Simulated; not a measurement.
# AlNH3F: molecular dynamics (part 1 of 2)

AlNH3F, computed with RKS PBE0/def2-SVPD.

It belongs to a series of runs on one base structure; here: dynamics from the start. Figures and captions count atoms from 1; the log counts them from 0 in places.

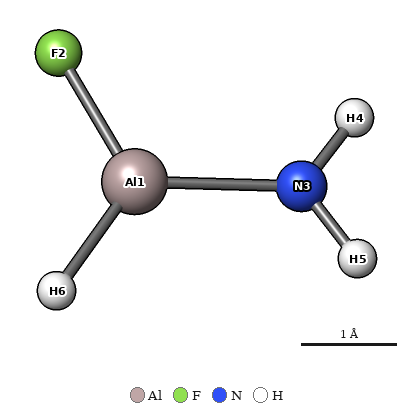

Figure 1. The structure as given in the input (ball-and-stick view, seen at a tilt; atoms are numbered from 1 in the order of the input). Sticks mark near contacts. Bond lengths as drawn: Al–F 1.68 Å, Al–H 1.57 Å, Al–N 1.77 Å and H–N 1.01 Å.

Key numbers

| quantity | value |
| --- | --- |
| outcome | finished |
| mean temperature over the second half | 108 K |
| trajectory | 100 steps, 50 fs |
| ensemble | nve |
| temperature in the input | 200.0 K |
| time step | 0.5 fs |
| potential energy (last step) | −10843.1071 eV |
| mean-field energy (last step) | −10843.1071 eV |
| largest force (length of the vector) (last step) | 1.101 eV/Å |
| hardware | 1 thread of Arm Neoverse V1, 24 GiB of memory available, shared host |
| wall time | 4.3 min |
| peak memory | 0.14 GiB |

Notes

So short a trajectory is not equilibrated.

The input
```yaml
crystal:
  periodic: [false, false, false]
  atoms:
    - { symbol: Al, position_ang: [0.039625, 0.01076, -0.055207] }
    - { symbol: F, position_ang: [0.020834, -0.586623, 1.514785] }
    - { symbol: "N", position_ang: [1.592972, 0.012162, -0.900396] }
    - { symbol: H, position_ang: [2.467303, -0.31747, -0.512276] }
    - { symbol: H, position_ang: [1.727647, 0.346233, -1.845884] }
    - { symbol: H, position_ang: [-1.293279, 0.534938, -0.701022] }
basis:
  gaussian: { orbitals: def2-SVPD }
hamiltonian:
  xc: pbe0
md:
  timestep: 0.5
  n_steps: 100
  ensemble: nve
  temperature: 200.0
  initial_velocities: maxwell_boltzmann
  seed: 60363
```

Command:
```bash
dft run input.yaml --threads 1 --pin off --max-ram 2048MiB --backend cpu --events-out ev --progress --plain --runs-dir out
```

What the program printed
```
Engine: dft, aarch64-unknown-linux-gnu
Functional definition: PBE0
  parameter a = 0.25
  parameter kappa = 0.804
  parameter beta = 0.06672455060314922
  exchange = (1 - a)*pbe_x(kappa = kappa, mu = beta*pi^2/3) + a*exact_x
  correlation = pbe_c(beta = beta)
797 factors; their error is unknown
mean field evaluation 1: about -10835.6619 eV, gradient 6.3e1 eV
mean field evaluation 2: about -10821.6860 eV, gradient 1.0e2 eV
mean field evaluation 4: about -10843.0811 eV, gradient 2.6e0 eV
mean field evaluation 8: about -10843.0916 eV, gradient 1.4e-2 eV
mean field evaluation 16: about -10843.1642 eV, gradient 2.2e-5 eV
mean field -10843.16418722 eV, -398.4789341196 hartree, gradient 2.2e-5 eV, S^2 0.000000; 0 other end points of the search recorded, 0 dependent functions left out
the calculation of the forces begins
reference -10843.16422327 eV, -398.4789354446 hartree; 16, 16 occupied and 75, 75 virtual orbitals, 797 factors
md step     0: t =     0.00 fs  T =   200.0 K  F+E_penalty+E_count = -10843.16418722 eV  E_kin = 0.103408 eV  conserved = -10843.06077922 eV  (25 SCF iters)
these checks for a lower state are left out or cut short: starts, cluster_reference, orbital_swaps, neighbouring_geometries, increment
797 factors; their error is unknown
mean field -10843.15999023 eV, -398.4787798830 hartree, gradient 1.7e-5 eV, S^2 0.000000; 0 other end points of the search recorded, 0 dependent functions left out
the calculation of the forces begins
reference -10843.16002626 eV, -398.4787812074 hartree; 16, 16 occupied and 75, 75 virtual orbitals, 797 factors
md step     1: t =     0.50 fs  T =   192.1 K  F+E_penalty+E_count = -10843.15999023 eV  E_kin = 0.099343 eV  conserved = -10843.06064756 eV  (28 SCF iters)
[... from here on the SCF iterations and repeated set-up lines of each step are left out, up to the last step ...]
md step     2: t =     1.00 fs  T =   171.9 K  F+E_penalty+E_count = -10843.14925013 eV  E_kin = 0.088866 eV  conserved = -10843.06038463 eV  (28 SCF iters)
md step     3: t =     1.50 fs  T =   146.8 K  F+E_penalty+E_count = -10843.13600258 eV  E_kin = 0.075898 eV  conserved = -10843.06010471 eV  (28 SCF iters)
md step     4: t =     2.00 fs  T =   125.2 K  F+E_penalty+E_count = -10843.12462947 eV  E_kin = 0.064729 eV  conserved = -10843.05990014 eV  (28 SCF iters)
md step     5: t =     2.50 fs  T =   113.2 K  F+E_penalty+E_count = -10843.11836888 eV  E_kin = 0.058543 eV  conserved = -10843.05982543 eV  (29 SCF iters)
md step     6: t =     3.00 fs  T =   113.2 K  F+E_penalty+E_count = -10843.11841070 eV  E_kin = 0.058514 eV  conserved = -10843.05989701 eV  (29 SCF iters)
md step     7: t =     3.50 fs  T =   122.9 K  F+E_penalty+E_count = -10843.12362244 eV  E_kin = 0.063529 eV  conserved = -10843.06009389 eV  (29 SCF iters)
md step     8: t =     4.00 fs  T =   136.4 K  F+E_penalty+E_count = -10843.13090586 eV  E_kin = 0.070550 eV  conserved = -10843.06035577 eV  (29 SCF iters)
md step     9: t =     4.50 fs  T =   146.2 K  F+E_penalty+E_count = -10843.13619468 eV  E_kin = 0.075609 eV  conserved = -10843.06058546 eV  (29 SCF iters)
md step    10: t =     5.00 fs  T =   145.7 K  F+E_penalty+E_count = -10843.13601073 eV  E_kin = 0.075340 eV  conserved = -10843.06067095 eV  (29 SCF iters)
md step    11: t =     5.50 fs  T =   132.8 K  F+E_penalty+E_count = -10843.12918645 eV  E_kin = 0.068648 eV  conserved = -10843.06053870 eV  (29 SCF iters)
md step    12: t =     6.00 fs  T =   111.6 K  F+E_penalty+E_count = -10843.11791425 eV  E_kin = 0.057692 eV  conserved = -10843.06022250 eV  (29 SCF iters)
md step    13: t =     6.50 fs  T =    91.4 K  F+E_penalty+E_count = -10843.10712649 eV  E_kin = 0.047240 eV  conserved = -10843.05988680 eV  (29 SCF iters)
md step    14: t =     7.00 fs  T =    81.6 K  F+E_penalty+E_count = -10843.10195574 eV  E_kin = 0.042214 eV  conserved = -10843.05974201 eV  (29 SCF iters)
md step    15: t =     7.50 fs  T =    86.5 K  F+E_penalty+E_count = -10843.10459185 eV  E_kin = 0.044704 eV  conserved = -10843.05988748 eV  (29 SCF iters)
md step    16: t =     8.00 fs  T =   101.7 K  F+E_penalty+E_count = -10843.11281358 eV  E_kin = 0.052585 eV  conserved = -10843.06022904 eV  (28 SCF iters)
md step    17: t =     8.50 fs  T =   117.6 K  F+E_penalty+E_count = -10843.12137765 eV  E_kin = 0.060820 eV  conserved = -10843.06055754 eV  (26 SCF iters)
md step    18: t =     9.00 fs  T =   124.6 K  F+E_penalty+E_count = -10843.12513685 eV  E_kin = 0.064431 eV  conserved = -10843.06070550 eV  (29 SCF iters)
md step    19: t =     9.50 fs  T =   118.0 K  F+E_penalty+E_count = -10843.12162768 eV  E_kin = 0.060995 eV  conserved = -10843.06063264 eV  (29 SCF iters)
md step    20: t =    10.00 fs  T =    99.4 K  F+E_penalty+E_count = -10843.11179305 eV  E_kin = 0.051387 eV  conserved = -10843.06040561 eV  (29 SCF iters)
md step    21: t =    10.50 fs  T =    75.3 K  F+E_penalty+E_count = -10843.09904406 eV  E_kin = 0.038912 eV  conserved = -10843.06013206 eV  (29 SCF iters)
md step    22: t =    11.00 fs  T =    53.6 K  F+E_penalty+E_count = -10843.08760966 eV  E_kin = 0.027701 eV  conserved = -10843.05990903 eV  (29 SCF iters)
md step    23: t =    11.50 fs  T =    41.0 K  F+E_penalty+E_count = -10843.08098657 eV  E_kin = 0.021186 eV  conserved = -10843.05980096 eV  (28 SCF iters)
md step    24: t =    12.00 fs  T =    40.7 K  F+E_penalty+E_count = -10843.08087935 eV  E_kin = 0.021043 eV  conserved = -10843.05983598 eV  (29 SCF iters)
md step    25: t =    12.50 fs  T =    51.7 K  F+E_penalty+E_count = -10843.08673281 eV  E_kin = 0.026727 eV  conserved = -10843.06000605 eV  (29 SCF iters)
md step    26: t =    13.00 fs  T =    68.9 K  F+E_penalty+E_count = -10843.09587420 eV  E_kin = 0.035610 eV  conserved = -10843.06026454 eV  (29 SCF iters)
md step    27: t =    13.50 fs  T =    84.7 K  F+E_penalty+E_count = -10843.10429330 eV  E_kin = 0.043768 eV  conserved = -10843.06052521 eV  (29 SCF iters)
md step    28: t =    14.00 fs  T =    91.6 K  F+E_penalty+E_count = -10843.10803912 eV  E_kin = 0.047363 eV  conserved = -10843.06067569 eV  (29 SCF iters)
md step    29: t =    14.50 fs  T =    85.8 K  F+E_penalty+E_count = -10843.10497055 eV  E_kin = 0.044350 eV  conserved = -10843.06062089 eV  (29 SCF iters)
md step    30: t =    15.00 fs  T =    69.2 K  F+E_penalty+E_count = -10843.09615520 eV  E_kin = 0.035803 eV  conserved = -10843.06035261 eV  (29 SCF iters)
md step    31: t =    15.50 fs  T =    50.1 K  F+E_penalty+E_count = -10843.08588180 eV  E_kin = 0.025885 eV  conserved = -10843.05999681 eV  (29 SCF iters)
md step    32: t =    16.00 fs  T =    38.5 K  F+E_penalty+E_count = -10843.07966487 eV  E_kin = 0.019899 eV  conserved = -10843.05976601 eV  (29 SCF iters)
md step    33: t =    16.50 fs  T =    41.1 K  F+E_penalty+E_count = -10843.08103842 eV  E_kin = 0.021227 eV  conserved = -10843.05981167 eV  (29 SCF iters)
md step    34: t =    17.00 fs  T =    56.5 K  F+E_penalty+E_count = -10843.08931187 eV  E_kin = 0.029211 eV  conserved = -10843.06010068 eV  (29 SCF iters)
md step    35: t =    17.50 fs  T =    76.6 K  F+E_penalty+E_count = -10843.10005395 eV  E_kin = 0.039608 eV  conserved = -10843.06044623 eV  (26 SCF iters)
md step    36: t =    18.00 fs  T =    91.3 K  F+E_penalty+E_count = -10843.10787176 eV  E_kin = 0.047215 eV  conserved = -10843.06065656 eV  (29 SCF iters)
md step    37: t =    18.50 fs  T =    94.2 K  F+E_penalty+E_count = -10843.10934230 eV  E_kin = 0.048691 eV  conserved = -10843.06065113 eV  (29 SCF iters)
md step    38: t =    19.00 fs  T =    84.8 K  F+E_penalty+E_count = -10843.10433790 eV  E_kin = 0.043869 eV  conserved = -10843.06046901 eV  (29 SCF iters)
md step    39: t =    19.50 fs  T =    68.3 K  F+E_penalty+E_count = -10843.09553180 eV  E_kin = 0.035323 eV  conserved = -10843.06020872 eV  (29 SCF iters)
md step    40: t =    20.00 fs  T =    52.1 K  F+E_penalty+E_count = -10843.08691332 eV  E_kin = 0.026943 eV  conserved = -10843.05997069 eV  (29 SCF iters)
md step    41: t =    20.50 fs  T =    43.3 K  F+E_penalty+E_count = -10843.08219786 eV  E_kin = 0.022369 eV  conserved = -10843.05982850 eV  (29 SCF iters)
md step    42: t =    21.00 fs  T =    46.0 K  F+E_penalty+E_count = -10843.08362318 eV  E_kin = 0.023801 eV  conserved = -10843.05982172 eV  (29 SCF iters)
md step    43: t =    21.50 fs  T =    60.6 K  F+E_penalty+E_count = -10843.09129165 eV  E_kin = 0.031337 eV  conserved = -10843.05995510 eV  (29 SCF iters)
md step    44: t =    22.00 fs  T =    83.0 K  F+E_penalty+E_count = -10843.10309658 eV  E_kin = 0.042901 eV  conserved = -10843.06019589 eV  (29 SCF iters)
md step    45: t =    22.50 fs  T =   106.0 K  F+E_penalty+E_count = -10843.11527381 eV  E_kin = 0.054803 eV  conserved = -10843.06047071 eV  (29 SCF iters)
md step    46: t =    23.00 fs  T =   121.7 K  F+E_penalty+E_count = -10843.12359795 eV  E_kin = 0.062925 eV  conserved = -10843.06067313 eV  (29 SCF iters)
md step    47: t =    23.50 fs  T =   124.5 K  F+E_penalty+E_count = -10843.12505819 eV  E_kin = 0.064361 eV  conserved = -10843.06069727 eV  (29 SCF iters)
md step    48: t =    24.00 fs  T =   114.0 K  F+E_penalty+E_count = -10843.11945156 eV  E_kin = 0.058951 eV  conserved = -10843.06050091 eV  (29 SCF iters)
md step    49: t =    24.50 fs  T =    96.3 K  F+E_penalty+E_count = -10843.10993355 eV  E_kin = 0.049769 eV  conserved = -10843.06016505 eV  (29 SCF iters)
md step    50: t =    25.00 fs  T =    80.9 K  F+E_penalty+E_count = -10843.10170742 eV  E_kin = 0.041830 eV  conserved = -10843.05987790 eV  (29 SCF iters)
md step    51: t =    25.50 fs  T =    76.1 K  F+E_penalty+E_count = -10843.09916371 eV  E_kin = 0.039347 eV  conserved = -10843.05981663 eV  (29 SCF iters)
md step    52: t =    26.00 fs  T =    83.6 K  F+E_penalty+E_count = -10843.10324880 eV  E_kin = 0.043240 eV  conserved = -10843.06000928 eV  (29 SCF iters)
md step    53: t =    26.50 fs  T =    98.1 K  F+E_penalty+E_count = -10843.11104260 eV  E_kin = 0.050726 eV  conserved = -10843.06031707 eV  (26 SCF iters)
md step    54: t =    27.00 fs  T =   110.7 K  F+E_penalty+E_count = -10843.11780327 eV  E_kin = 0.057251 eV  conserved = -10843.06055225 eV  (29 SCF iters)
md step    55: t =    27.50 fs  T =   114.5 K  F+E_penalty+E_count = -10843.11980029 eV  E_kin = 0.059195 eV  conserved = -10843.06060556 eV  (29 SCF iters)
md step    56: t =    28.00 fs  T =   107.5 K  F+E_penalty+E_count = -10843.11605045 eV  E_kin = 0.055569 eV  conserved = -10843.06048194 eV  (29 SCF iters)
md step    57: t =    28.50 fs  T =    93.0 K  F+E_penalty+E_count = -10843.10834053 eV  E_kin = 0.048082 eV  conserved = -10843.06025855 eV  (29 SCF iters)
md step    58: t =    29.00 fs  T =    77.5 K  F+E_penalty+E_count = -10843.10008855 eV  E_kin = 0.040060 eV  conserved = -10843.06002904 eV  (29 SCF iters)
md step    59: t =    29.50 fs  T =    67.7 K  F+E_penalty+E_count = -10843.09487694 eV  E_kin = 0.035007 eV  conserved = -10843.05987027 eV  (29 SCF iters)
md step    60: t =    30.00 fs  T =    68.4 K  F+E_penalty+E_count = -10843.09520700 eV  E_kin = 0.035376 eV  conserved = -10843.05983054 eV  (29 SCF iters)
md step    61: t =    30.50 fs  T =    80.8 K  F+E_penalty+E_count = -10843.10170322 eV  E_kin = 0.041777 eV  conserved = -10843.05992609 eV  (29 SCF iters)
md step    62: t =    31.00 fs  T =   102.0 K  F+E_penalty+E_count = -10843.11285315 eV  E_kin = 0.052716 eV  conserved = -10843.06013668 eV  (28 SCF iters)
md step    63: t =    31.50 fs  T =   125.6 K  F+E_penalty+E_count = -10843.12535543 eV  E_kin = 0.064955 eV  conserved = -10843.06040063 eV  (29 SCF iters)
md step    64: t =    32.00 fs  T =   144.1 K  F+E_penalty+E_count = -10843.13513116 eV  E_kin = 0.074512 eV  conserved = -10843.06061888 eV  (29 SCF iters)
md step    65: t =    32.50 fs  T =   151.3 K  F+E_penalty+E_count = -10843.13889118 eV  E_kin = 0.078208 eV  conserved = -10843.06068330 eV  (29 SCF iters)
md step    66: t =    33.00 fs  T =   145.5 K  F+E_penalty+E_count = -10843.13577677 eV  E_kin = 0.075241 eV  conserved = -10843.06053622 eV  (29 SCF iters)
md step    67: t =    33.50 fs  T =   131.4 K  F+E_penalty+E_count = -10843.12816075 eV  E_kin = 0.067927 eV  conserved = -10843.06023326 eV  (29 SCF iters)
md step    68: t =    34.00 fs  T =   117.5 K  F+E_penalty+E_count = -10843.12071842 eV  E_kin = 0.060774 eV  conserved = -10843.05994439 eV  (29 SCF iters)
md step    69: t =    34.50 fs  T =   112.2 K  F+E_penalty+E_count = -10843.11784531 eV  E_kin = 0.057996 eV  conserved = -10843.05984971 eV  (28 SCF iters)
md step    70: t =    35.00 fs  T =   118.0 K  F+E_penalty+E_count = -10843.12098756 eV  E_kin = 0.060988 eV  conserved = -10843.05999921 eV  (28 SCF iters)
md step    71: t =    35.50 fs  T =   130.8 K  F+E_penalty+E_count = -10843.12789477 eV  E_kin = 0.067617 eV  conserved = -10843.06027754 eV  (28 SCF iters)
md step    72: t =    36.00 fs  T =   142.7 K  F+E_penalty+E_count = -10843.13431136 eV  E_kin = 0.073804 eV  conserved = -10843.06050687 eV  (26 SCF iters)
md step    73: t =    36.50 fs  T =   147.1 K  F+E_penalty+E_count = -10843.13664047 eV  E_kin = 0.076065 eV  conserved = -10843.06057562 eV  (29 SCF iters)
md step    74: t =    37.00 fs  T =   141.6 K  F+E_penalty+E_count = -10843.13369692 eV  E_kin = 0.073216 eV  conserved = -10843.06048105 eV  (29 SCF iters)
md step    75: t =    37.50 fs  T =   128.7 K  F+E_penalty+E_count = -10843.12684248 eV  E_kin = 0.066552 eV  conserved = -10843.06029082 eV  (29 SCF iters)
md step    76: t =    38.00 fs  T =   113.9 K  F+E_penalty+E_count = -10843.11899648 eV  E_kin = 0.058908 eV  conserved = -10843.06008868 eV  (29 SCF iters)
md step    77: t =    38.50 fs  T =   103.2 K  F+E_penalty+E_count = -10843.11332692 eV  E_kin = 0.053384 eV  conserved = -10843.05994318 eV  (29 SCF iters)
md step    78: t =    39.00 fs  T =   101.0 K  F+E_penalty+E_count = -10843.11213650 eV  E_kin = 0.052238 eV  conserved = -10843.05989837 eV  (29 SCF iters)
md step    79: t =    39.50 fs  T =   108.6 K  F+E_penalty+E_count = -10843.11613395 eV  E_kin = 0.056162 eV  conserved = -10843.05997163 eV  (29 SCF iters)
md step    80: t =    40.00 fs  T =   123.8 K  F+E_penalty+E_count = -10843.12415410 eV  E_kin = 0.064005 eV  conserved = -10843.06014924 eV  (29 SCF iters)
md step    81: t =    40.50 fs  T =   141.2 K  F+E_penalty+E_count = -10843.13339941 eV  E_kin = 0.073019 eV  conserved = -10843.06038047 eV  (29 SCF iters)
md step    82: t =    41.00 fs  T =   154.1 K  F+E_penalty+E_count = -10843.14027484 eV  E_kin = 0.079695 eV  conserved = -10843.06058020 eV  (29 SCF iters)
md step    83: t =    41.50 fs  T =   156.8 K  F+E_penalty+E_count = -10843.14174545 eV  E_kin = 0.081094 eV  conserved = -10843.06065122 eV  (29 SCF iters)
md step    84: t =    42.00 fs  T =   147.5 K  F+E_penalty+E_count = -10843.13681936 eV  E_kin = 0.076283 eV  conserved = -10843.06053593 eV  (29 SCF iters)
md step    85: t =    42.50 fs  T =   129.8 K  F+E_penalty+E_count = -10843.12736519 eV  E_kin = 0.067092 eV  conserved = -10843.06027281 eV  (29 SCF iters)
md step    86: t =    43.00 fs  T =   111.1 K  F+E_penalty+E_count = -10843.11745784 eV  E_kin = 0.057455 eV  conserved = -10843.06000236 eV  (29 SCF iters)
md step    87: t =    43.50 fs  T =    99.3 K  F+E_penalty+E_count = -10843.11123352 eV  E_kin = 0.051349 eV  conserved = -10843.05988427 eV  (28 SCF iters)
md step    88: t =    44.00 fs  T =    97.7 K  F+E_penalty+E_count = -10843.11050739 eV  E_kin = 0.050530 eV  conserved = -10843.05997762 eV  (29 SCF iters)
md step    89: t =    44.50 fs  T =   103.8 K  F+E_penalty+E_count = -10843.11388410 eV  E_kin = 0.053684 eV  conserved = -10843.06020043 eV  (28 SCF iters)
md step    90: t =    45.00 fs  T =   111.3 K  F+E_penalty+E_count = -10843.11794628 eV  E_kin = 0.057538 eV  conserved = -10843.06040778 eV  (26 SCF iters)
md step    91: t =    45.50 fs  T =   114.0 K  F+E_penalty+E_count = -10843.11942044 eV  E_kin = 0.058921 eV  conserved = -10843.06049896 eV  (29 SCF iters)
md step    92: t =    46.00 fs  T =   108.9 K  F+E_penalty+E_count = -10843.11675780 eV  E_kin = 0.056300 eV  conserved = -10843.06045782 eV  (29 SCF iters)
md step    93: t =    46.50 fs  T =    97.0 K  F+E_penalty+E_count = -10843.11046768 eV  E_kin = 0.050142 eV  conserved = -10843.06032607 eV  (28 SCF iters)
md step    94: t =    47.00 fs  T =    81.9 K  F+E_penalty+E_count = -10843.10252841 eV  E_kin = 0.042365 eV  conserved = -10843.06016295 eV  (29 SCF iters)
md step    95: t =    47.50 fs  T =    68.5 K  F+E_penalty+E_count = -10843.09546582 eV  E_kin = 0.035443 eV  conserved = -10843.06002314 eV  (29 SCF iters)
md step    96: t =    48.00 fs  T =    61.0 K  F+E_penalty+E_count = -10843.09146665 eV  E_kin = 0.031517 eV  conserved = -10843.05994987 eV  (29 SCF iters)
md step    97: t =    48.50 fs  T =    61.3 K  F+E_penalty+E_count = -10843.09167132 eV  E_kin = 0.031701 eV  conserved = -10843.05997051 eV  (29 SCF iters)
md step    98: t =    49.00 fs  T =    69.0 K  F+E_penalty+E_count = -10843.09573895 eV  E_kin = 0.035650 eV  conserved = -10843.06008850 eV  (27 SCF iters)
md step    99: t =    49.50 fs  T =    80.3 K  F+E_penalty+E_count = -10843.10181439 eV  E_kin = 0.041540 eV  conserved = -10843.06027413 eV  (29 SCF iters)
these checks for a lower state are left out or cut short: starts, cluster_reference, orbital_swaps, neighbouring_geometries, increment
797 factors; their error is unknown
mean field evaluation 800: about -10843.0350 eV, gradient 7.0e-1 eV
mean field -10843.10702827 eV, -398.4768335668 hartree, gradient 1.8e-5 eV, S^2 0.000000; 0 other end points of the search recorded, 0 dependent functions left out
the calculation of the forces begins
reference -10843.10706467 eV, -398.4768349047 hartree; 16, 16 occupied and 75, 75 virtual orbitals, 797 factors
797 factors; their error is unknown
mean field -10843.10702827 eV, -398.4768335668 hartree, gradient 1.8e-5 eV, S^2 0.000000; 1 other end points of the search recorded, 0 dependent functions left out
the calculation of the forces begins
reference -10843.10706467 eV, -398.4768349047 hartree; 16, 16 occupied and 75, 75 virtual orbitals, 797 factors
md step   100: t =    50.00 fs  T =    90.1 K  F+E_penalty+E_count = -10843.10702827 eV  E_kin = 0.046566 eV  conserved = -10843.06046201 eV  (26 SCF iters)
```
